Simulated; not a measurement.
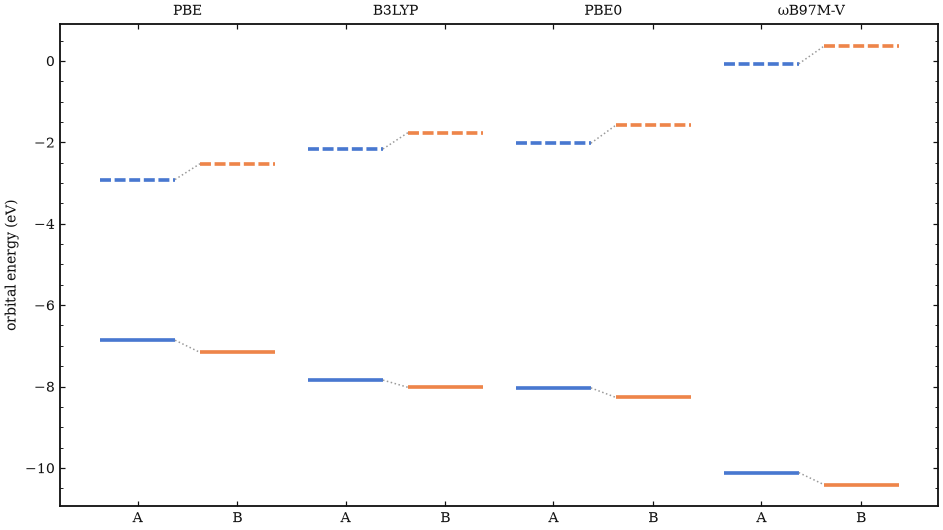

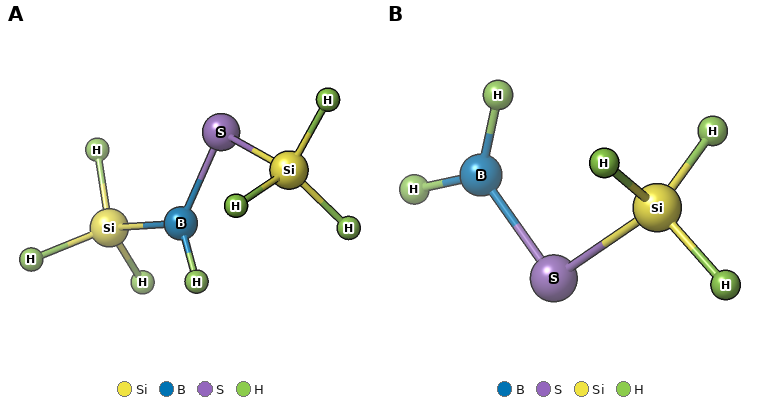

One change: A, BSi₂H₇S (SMILES [SiH3]BS[SiH3]), becomes B, BSiH₅S (SMILES BS[SiH3]). SiH₃ on B is replaced by H. HOMO (solid) and LUMO (dashed) computed in def2-TZVPP at PBE0-D4/def2-TZVP geometries, both minima by their frequencies, gas phase. Empty levels above zero depend strongly on the basis.

Q: What does the change do to HOMO and LUMO?

A: PBE: the HOMO falls by 0.30 eV, the LUMO rises by 0.39 eV, and the separation goes from 3.95 to 4.63 eV. B3LYP: the HOMO falls by 0.18 eV, the LUMO rises by 0.40 eV, and the separation goes from 5.68 to 6.26 eV. PBE0: the HOMO falls by 0.23 eV, the LUMO rises by 0.44 eV, and the separation goes from 6.01 to 6.69 eV. ωB97M-V: the HOMO falls by 0.29 eV, the LUMO rises by 0.43 eV, and the separation goes from 10.04 to 10.76 eV.

Q: Do the functionals agree on the effect?

A: They agree on the direction for both levels; the HOMO shift lies between −0.30 and −0.18 eV and the LUMO shift between 0.39 and 0.44 eV, while the separations themselves differ by up to 6.1 eV between functionals.

Caveats: one conformer of each flexible molecule.
